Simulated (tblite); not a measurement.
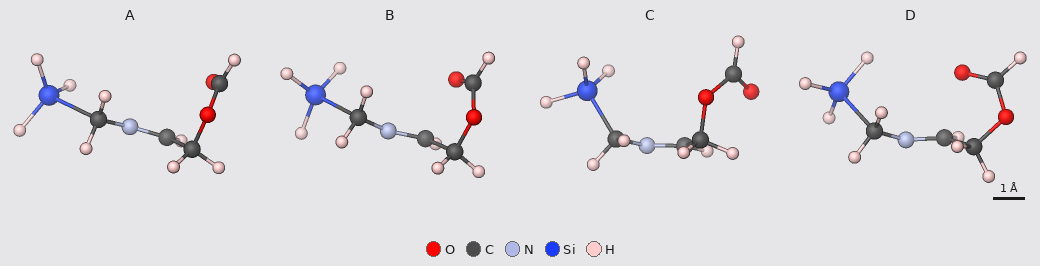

4 geometries from one relaxation of C₄H₉NO₂Si (charge +1, multiplicity 2), in shuffled order. Style: ball-and-stick. Shown face on.

Computed with GFN2-xTB geometry optimisation, gas phase in tblite. 

Put them in the order of the run, from the start to the converged end.

C, A, B, D. They are steps 0, 72, 126, 216, at +151.8 kJ/mol, +26.4 kJ/mol, +7.96 kJ/mol relative to the last. After 216 geometry steps the energy has fallen by 151.8 kJ/mol. The atom that moves furthest after the best rigid fit is an O atom (1.77 Å). Largest moves by element: O 1.77 Å, H 1.53 Å, N 0.54 Å, C 0.50 Å, Si 0.45 Å. Among the contacts that change: C–Si 1.885 → 2.079 Å, C–O 1.403 → 1.309 Å, C–N 1.409 → 1.339 Å, C–C 1.471 → 1.516 Å. Among the angles between lasting bonds that change: C–N–C 120.2° → 141.8°, C–Si–H 111.2° → 99.9°, H–Si–H 106.2° → 116.2°. Among other motions, groups turn about C–O by about 95°, C–Si by about 55°, C–C by about 45°.

Cost: the GFN2-xTB geometry optimisation behind this (17 atoms in its input) took 1.3 s of wall time on one thread of Arm Neoverse V2, with a peak memory of 0.18 GiB. The host was shared, so the time is rough.
